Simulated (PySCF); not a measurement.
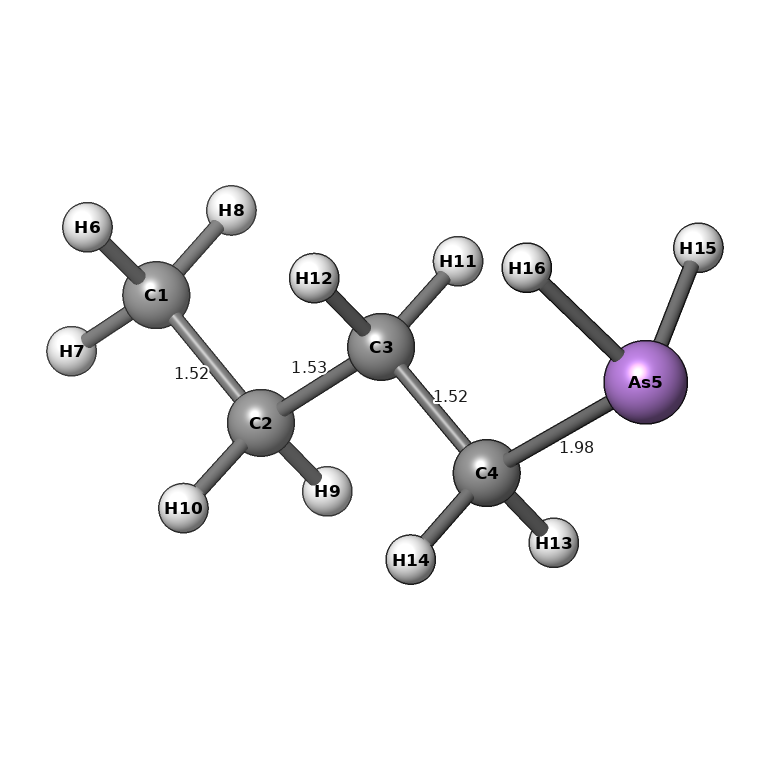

The numbers beside the sticks are distances in Å. Sticks don't show bond order. The geometry was computed by an optimisation with GFN2-xTB. No frequency run is at hand to confirm it as a minimum.

Q: Assign a bond order to each marked bond.

A: C1–C2 single; C2–C3 single; C3–C4 single; C4–As5 single.

Q: Write the SMILES.

A: CCCC[AsH2]

The calculation behind this (16 atoms in its input) took 1.7 min (wall time) on one thread of Intel Xeon at 2.7 GHz, with a peak memory of 1.2 GiB. The host was shared with other jobs, which can slow a run.
